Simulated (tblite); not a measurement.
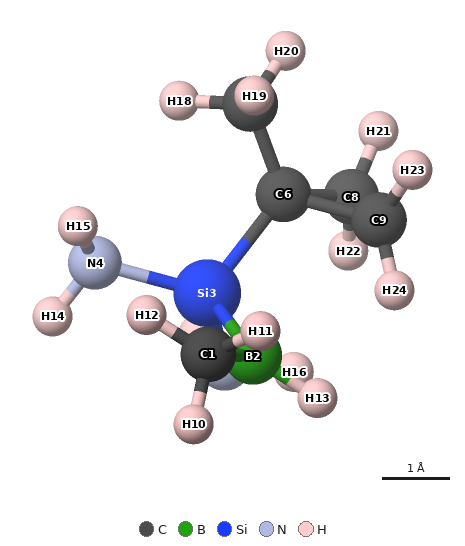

Fig. 1: The structure as given in the input (ball-and-stick view, seen at an oblique angle; atoms are numbered from 1 in the order of the input).

C$_{5}$H$_{15}$BN$_{2}$Si: geometry relaxation (part 1 of 2)

The run: geometry relaxation of C$_{5}$H$_{15}$BN$_{2}$Si. Method and program: GFN2-xTB geometry optimisation, gas phase (tblite 0.8.0).

It belongs to a series of runs on one base structure; here: BH inserted into a Si-C bond.

Input
```
{"job": {"kind": "relax", "xc": "GFN2-xTB", "basis": "xTB"}, "charge": 0, "multiplicity": 1}
C      2.893900     1.021900     0.119600
B      1.801100     0.266600    -0.747500
Si     0.399900    -0.828600    -0.014700
N      0.684000    -1.396300     1.620600
N      0.194000    -2.223600    -1.127600
C     -1.183500     0.192000    -0.171100
C     -1.741500     0.833700     1.072300
C     -2.159600    -0.128300    -1.251300
C     -1.176800     0.983100    -1.469700
H      3.876600     0.652100    -0.227300
H      2.839600     2.105800    -0.158400
H      2.801900     0.848800     1.204200
H      1.857200     0.370700    -1.912200
H      1.345400    -2.209200     1.642200
H      0.898200    -0.652000     2.318300
H     -0.086200    -1.797100    -2.041600
H     -0.518500    -2.863400    -0.751100
H     -1.637200     0.072100     1.885600
H     -1.167300     1.748100     1.337600
H     -2.818500     1.036500     0.966900
H     -3.212400     0.238200    -1.107300
H     -2.042700    -1.078200    -1.831600
H     -1.479200     2.040800    -1.315300
H     -0.380200     0.786000    -2.199500
```

The first line tells a small driver script what to run in tblite; the rest is the geometry in Å.

Command:
```bash
OMP_NUM_THREADS=1 python <driver script> task.json out
```

The program's output
```
step      E/eV     max force
  0    -737.51065    1.649
  1    -737.75285    0.807
  2    -737.88776    0.839
  3    -737.93269    0.516
  4    -737.97971    0.365
  5    -738.00179    0.341
  6    -738.03528    0.478
  7    -738.06074    0.449
  8    -738.08421    0.302
  9    -738.10241    0.319
 10    -738.11968    0.379
 11    -738.13677    0.462
 12    -738.15456    0.358
 13    -738.17101    0.354
 14    -738.18528    0.283
 15    -738.19932    0.242
 16    -738.21412    0.262
 17    -738.22760    0.304
 18    -738.23840    0.251
 19    -738.24605    0.200
 20    -738.25162    0.148
 21    -738.25673    0.166
 22    -738.26084    0.132
 23    -738.26350    0.117
 24    -738.26544    0.094
 25    -738.26753    0.114
 26    -738.27020    0.126
 27    -738.27304    0.106
 28    -738.27531    0.094
 29    -738.27697    0.085
 30    -738.27885    0.100
 31    -738.28089    0.111
 32    -738.28239    0.087
 33    -738.28333    0.078
 34    -738.28415    0.066
 35    -738.28510    0.090
 36    -738.28601    0.071
 37    -738.28667    0.059
 38    -738.28720    0.064
 39    -738.28782    0.078
 40    -738.28860    0.097
 41    -738.28943    0.078
 42    -738.29015    0.058
 43    -738.29077    0.053
 44    -738.29143    0.078
 45    -738.29217    0.088
 46    -738.29288    0.066
 47    -738.29345    0.047
 48    -738.29390    0.040
 49    -738.29425    0.046
 50    -738.29454    0.048
 51    -738.29477    0.039
 52    -738.29500    0.035
 53    -738.29524    0.041
 54    -738.29552    0.054
 55    -738.29581    0.063
 56    -738.29613    0.060
 57    -738.29642    0.044
 58    -738.29666    0.032
 59    -738.29685    0.036
 60    -738.29703    0.045
 61    -738.29723    0.045
 62    -738.29746    0.035
 63    -738.29768    0.033
 64    -738.29785    0.033
 65    -738.29798    0.033
 66    -738.29806    0.023
 67    -738.29813    0.017
 68    -738.29822    0.023
 69    -738.29832    0.028
 70    -738.29842    0.023
 71    -738.29850    0.018
 72    -738.29858    0.017
 73    -738.29868    0.030
 74    -738.29879    0.034
 75    -738.29888    0.023
 76    -738.29894    0.014
 77    -738.29901    0.015
 78    -738.29907    0.021
 79    -738.29912    0.017
 80    -738.29915    0.011
 81    -738.29918    0.011
 82    -738.29920    0.015
 83    -738.29924    0.020
 84    -738.29929    0.017
 85    -738.29932    0.011
 86    -738.29936    0.012
 87    -738.29939    0.012
 88    -738.29944    0.014
 89    -738.29948    0.012
 90    -738.29951    0.012
 91    -738.29954    0.014
 92    -738.29958    0.013
 93    -738.29964    0.020
 94    -738.29974    0.025
 95    -738.29985    0.019
 96    -738.29993    0.015
 97    -738.29997    0.013
 98    -738.30002    0.015
 99    -738.30007    0.017
100    -738.30012    0.016
101    -738.30015    0.013
102    -738.30018    0.011
103    -738.30021    0.013
104    -738.30026    0.017
105    -738.30031    0.018
106    -738.30036    0.015
107    -738.30039    0.014
108    -738.30044    0.020
109    -738.30050    0.026
110    -738.30059    0.025
111    -738.30065    0.016
112    -738.30069    0.015
113    -738.30074    0.016
114    -738.30081    0.028
115    -738.30093    0.036
116    -738.30108    0.029
117    -738.30122    0.022
118    -738.30133    0.023
119    -738.30145    0.031
120    -738.30160    0.033
121    -738.30174    0.027
122    -738.30187    0.023
123    -738.30199    0.031
124    -738.30217    0.042
125    -738.30241    0.038
126    -738.30268    0.045
127    -738.30290    0.042
128    -738.30313    0.041
129    -738.30338    0.046
130    -738.30379    0.044
131    -738.30406    0.046
132    -738.30436    0.040
133    -738.30470    0.035
134    -738.30513    0.037
135    -738.30555    0.041
136    -738.30550    0.086
137    -738.30603    0.044
138    -738.30619    0.039
139    -738.30688    0.039
140    -738.30719    0.046
141    -738.30777    0.060
142    -738.30817    0.043
143    -738.30852    0.038
144    -738.30884    0.039
145    -738.30914    0.032
146    -738.30939    0.028
147    -738.30950    0.021
148    -738.30957    0.026
149    -738.30967    0.016
150    -738.30979    0.018
151    -738.30984    0.017
152    -738.30990    0.015
153    -738.30995    0.017
154    -738.30998    0.013
155    -738.31001    0.012
156    -738.31005    0.011
157    -738.31009    0.012
158    -738.31014    0.013
159    -738.31018    0.013
160    -738.31022    0.013
161    -738.31027    0.011
162    -738.31031    0.012
163    -738.31034    0.012
164    -738.31037    0.010
```

Trajectory as extended XYZ (Å, eV, eV/Å), 9 of the 165 frames kept, from step=0 to step=164
```
24
Properties=species:S:1:pos:R:3:forces:R:3 step=0 energy=-737.51065
C     2.8939    1.0219    0.1196   -0.2300   0.0470  -0.6390
B     1.8011    0.2666   -0.7475    0.6760   0.2930  -0.0900
Si    0.3999   -0.8286   -0.0147    0.1880  -1.0040  -0.1780
N     0.6840   -1.3963    1.6206    0.4760  -0.3850   0.2850
N     0.1940   -2.2236   -1.1276   -0.4010   0.9010   0.2970
C    -1.1835    0.1920   -0.1711   -0.0140   0.0380  -0.1430
C    -1.7415    0.8337    1.0723    0.1420  -0.3300   0.7110
C    -2.1596   -0.1283   -1.2513   -1.0280   0.0900  -0.5380
C    -1.1768    0.9831   -1.4697   -0.0240   0.4160   0.4060
H     3.8766    0.6521   -0.2273   -0.3270   0.3560   0.3290
H     2.8396    2.1058   -0.1584    0.2580  -0.8280   0.5940
H     2.8019    0.8488    1.2042    0.1770   0.4110  -0.5530
H     1.8572    0.3707   -1.9122    0.2930   0.1840  -0.0720
H     1.3454   -2.2092    1.6422   -0.8480   1.3750   0.3330
H     0.8982   -0.6520    2.3183   -0.0190  -1.2250  -0.8600
H    -0.0862   -1.7971   -2.0416    0.1610  -1.0760   1.0790
H    -0.5185   -2.8634   -0.7511    0.3860   0.3420  -0.7230
H    -1.6372    0.0721    1.8856   -0.0800   0.8240  -0.4090
H    -1.1673    1.7481    1.3376   -0.5470  -0.5650  -0.0490
H    -2.8185    1.0365    0.9669    0.4930   0.2670   0.0750
H    -3.2124    0.2382   -1.1073    0.9950  -0.8260  -0.1470
H    -2.0427   -1.0782   -1.8316   -0.3440   1.1220   0.5090
H    -1.4792    2.0408   -1.3153    0.0690  -0.8840  -0.7050
H    -0.3802    0.7860   -2.1995   -0.4540   0.4590   0.4890
24
Properties=species:S:1:pos:R:3:forces:R:3 step=20 energy=-738.25162
C     2.9456    1.0248    0.0884   -0.0570  -0.0060  -0.0740
B     1.9393    0.2664   -0.8534   -0.0440  -0.0780  -0.0140
Si    0.4321   -0.8049   -0.1536    0.0520   0.0260   0.0270
N     0.5350   -1.4372    1.4664   -0.1060  -0.0390   0.0670
N     0.2403   -2.3012   -1.0301    0.0440  -0.0120   0.0390
C    -1.1665    0.2684   -0.1650    0.0290  -0.0600  -0.0650
C    -1.7075    0.8726    1.1171    0.0920  -0.0190  -0.1070
C    -2.1816   -0.1007   -1.2115   -0.0480  -0.0850   0.0420
C    -1.3166    1.0923   -1.4183    0.0190   0.0750   0.0690
H     3.9717    0.7413   -0.1508   -0.0110  -0.0020   0.0390
H     2.8943    2.0937   -0.1225    0.0140   0.0380   0.0210
H     2.7987    0.8930    1.1588   -0.0030  -0.0380  -0.0540
H     2.1235    0.4185   -2.0074    0.0040  -0.0280   0.0720
H     1.1156   -2.2490    1.5994    0.0120   0.0340  -0.0100
H     0.6921   -0.7850    2.2160    0.0170   0.0090   0.0010
H     0.1598   -2.2892   -2.0332    0.0430   0.1040   0.0000
H    -0.4188   -2.9684   -0.6594    0.0020   0.0180   0.0410
H    -1.6830    0.1352    1.9201   -0.0290   0.0990  -0.0890
H    -1.1084    1.7359    1.4088    0.0410  -0.0660   0.0730
H    -2.7354    1.2155    0.9807    0.0810  -0.0510   0.0410
H    -3.2243    0.0683   -0.9905   -0.0770  -0.0130   0.0090
H    -2.0104   -0.9750   -1.8169   -0.0020  -0.0630  -0.0740
H    -1.7735    2.0649   -1.3426   -0.0580   0.1360  -0.0030
H    -0.5335    1.0396   -2.1595   -0.0160   0.0220  -0.0510
24
Properties=species:S:1:pos:R:3:forces:R:3 step=41 energy=-738.28943
C     2.9439    1.0197    0.0846    0.0010  -0.0100  -0.0100
B     1.9603    0.2340   -0.8553   -0.0080   0.0240   0.0160
Si    0.4391   -0.7906   -0.1466    0.0200  -0.0750  -0.0050
N     0.4710   -1.4074    1.4896   -0.0020   0.0080  -0.0210
N     0.3031   -2.3005   -1.0079   -0.0060  -0.0110  -0.0060
C    -1.1595    0.2732   -0.2122    0.0120   0.0060   0.0150
C    -1.6426    0.8562    1.0968   -0.0110   0.0050   0.0330
C    -2.2099   -0.1039   -1.2197   -0.0070  -0.0270   0.0190
C    -1.3897    1.1269   -1.4304   -0.0180  -0.0180  -0.0070
H     3.9788    0.7501   -0.1319   -0.0120   0.0210   0.0200
H     2.8787    2.0896   -0.1257    0.0060  -0.0380   0.0240
H     2.7776    0.8787    1.1512    0.0230   0.0330  -0.0350
H     2.1656    0.3350   -2.0077    0.0150  -0.0070   0.0010
H     1.0413   -2.2251    1.6408   -0.0130   0.0310  -0.0280
H     0.6337   -0.7552    2.2400   -0.0120   0.0160  -0.0530
H     0.2610   -2.2722   -2.0138    0.0110   0.0240   0.0320
H    -0.3736   -2.9653   -0.6651   -0.0020   0.0130  -0.0050
H    -1.6960    0.0812    1.8566   -0.0220  -0.0260   0.0060
H    -0.9540    1.6265    1.4437    0.0030  -0.0040   0.0070
H    -2.6302    1.3034    0.9917    0.0020   0.0260  -0.0130
H    -3.2509    0.0073   -0.9533   -0.0200   0.0400   0.0230
H    -2.0299   -0.9526   -1.8620    0.0180  -0.0210  -0.0170
H    -1.8735    2.0847   -1.2985    0.0020   0.0100   0.0020
H    -0.6563    1.1258   -2.2238    0.0200  -0.0180   0.0020
24
Properties=species:S:1:pos:R:3:forces:R:3 step=62 energy=-738.29746
C     2.9497    1.0241    0.0867   -0.0080  -0.0050  -0.0010
B     1.9799    0.2264   -0.8571    0.0010  -0.0130  -0.0080
Si    0.4417   -0.7897   -0.1657    0.0140   0.0310   0.0070
N     0.4560   -1.3841    1.4755    0.0010  -0.0130   0.0050
N     0.3118   -2.2967   -1.0278    0.0080  -0.0090   0.0200
C    -1.1609    0.2674   -0.2094    0.0210   0.0190  -0.0110
C    -1.6351    0.8446    1.1061   -0.0030  -0.0030  -0.0120
C    -2.2305   -0.1115   -1.1962    0.0110  -0.0040   0.0210
C    -1.4029    1.1108   -1.4316   -0.0080  -0.0050  -0.0190
H     3.9913    0.7758   -0.1183    0.0010   0.0000   0.0010
H     2.8670    2.0911   -0.1274   -0.0070   0.0030  -0.0010
H     2.7785    0.8907    1.1523    0.0020   0.0050   0.0080
H     2.2216    0.2941   -2.0053   -0.0050   0.0020   0.0030
H     1.0454   -2.1804    1.6552    0.0240  -0.0190  -0.0070
H     0.5892   -0.7066    2.2079   -0.0090   0.0040   0.0040
H     0.3118   -2.2668   -2.0334   -0.0030   0.0070  -0.0120
H    -0.3882   -2.9486   -0.7098   -0.0120  -0.0130  -0.0060
H    -1.7980    0.0439    1.8235   -0.0070   0.0090   0.0140
H    -0.8910    1.5274    1.5157    0.0000  -0.0090  -0.0050
H    -2.5679    1.3928    0.9801   -0.0030   0.0110   0.0070
H    -3.2624    0.0185   -0.9013   -0.0030   0.0010  -0.0310
H    -2.0705   -0.9677   -1.8356   -0.0120   0.0120   0.0150
H    -1.8731    2.0775   -1.3124   -0.0020  -0.0130   0.0130
H    -0.6752    1.0867   -2.2307   -0.0010   0.0020  -0.0030
```

Cost: the GFN2-xTB geometry optimisation behind this (24 atoms in its input) took 2.9 s of wall time on one thread of Intel Xeon Platinum 8259CL, with a peak memory of 0.18 GiB. The host was shared with other jobs.
